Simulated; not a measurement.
Na$_{2}$HfP$_{2}$

```
Na Hf P
1.0
     3.85788    0.00000    0.00000
     0.00000    3.85788    0.00000
     0.00000    0.00000   16.89266
Na Hf P
4 2 4
Direct
  0.50000 0.50000 0.17901
  0.00000 0.00000 0.67901
  0.00000 0.00000 0.32099
  0.50000 0.50000 0.82099
  0.00000 0.00000 0.00000
  0.50000 0.50000 0.50000
  0.00000 0.00000 0.14132
  0.50000 0.50000 0.64132
  0.50000 0.50000 0.35868
  0.00000 0.00000 0.85868
```

Space group I4/mmm; a cell that goes back to a database of computed crystals (as listed there, or changed since), not necessarily the ambient phase; started from the K2NiO2-139 prototype, which need not be the ambient phase.

Method: DFT, PBEsol, plane waves, PAW.

In a PAW calculation such maps are meaningful between the atoms, not at the nuclei.

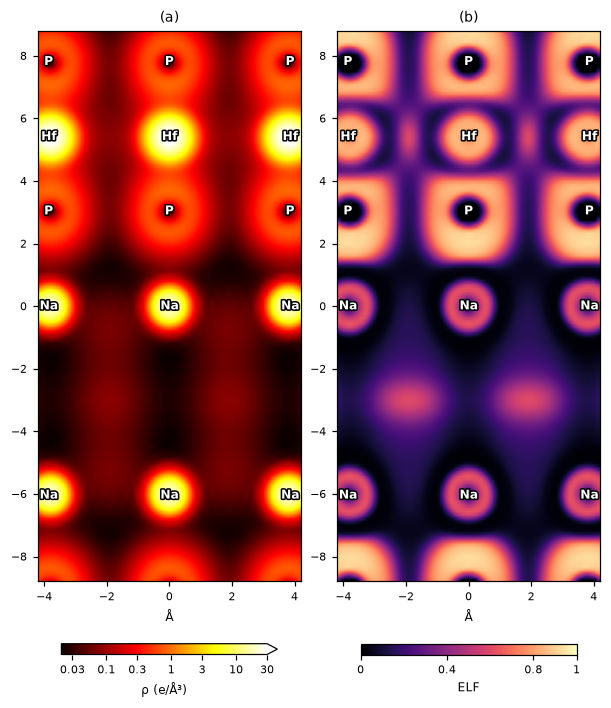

Figure 1. (a) valence electron density; (b) ELF on the (100) plane of the conventional cell.

### Describe what can be read from this map.

The section cuts through Na, Hf and P sites.
Hf–P (2.39 Å): the density is about 0.63 e/Å³ at the midpoint; the ELF peaks at about 0.85 in the valence shell of P, 0.8 Å from its nucleus, and is about 0.40 at the midpoint.
Na–P (3.04 Å): the density is about 0.13 e/Å³ at the midpoint, with its minimum of 0.07 e/Å³ about 1.2 Å from Na; the ELF peaks at about 0.95 in the valence shell of P, 1.0 Å from its nucleus, and is about 0.65 at the midpoint.
Between the atoms the lowest density in this plane is 0.02 e/Å³.
The features right at Na and Hf lie inside the PAW spheres, where the map follows smoothed inner orbitals and isn't to be read closely.

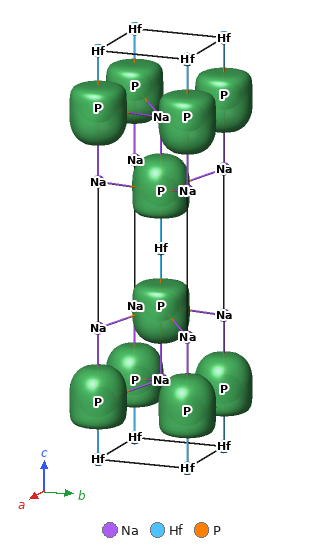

Figure 2. Isosurface of the ELF at 0.75 (green), seen slightly off an axis. Core shells and regions of very low density are left out. Sticks mark near contacts.

### Describe the localisation domains.

The ELF exceeds this value in four regions wrapped around P (the valence shell of each), counted in one cell of 10 atoms. Any copies at cell faces, edges or corners count once. Along the contacts the grid gives the following. Na–P (2.80 Å): the ELF peaks at about 0.80 in the valence shell of P, 0.9 Å from its nucleus, and is about 0.45 at the midpoint.

The PBEsol relaxation behind this (5 atoms in its input) took 59 s of wall time on 2 threads of AMD EPYC 9R45 (Zen 5), with a peak memory of 0.63 GiB. The command was `dft run input.yaml --threads 2 --pin off --max-ram 2211MiB --backend cpu --events-out ev --progress --plain --runs-dir out`. The host was shared with other jobs. The program was a development build.
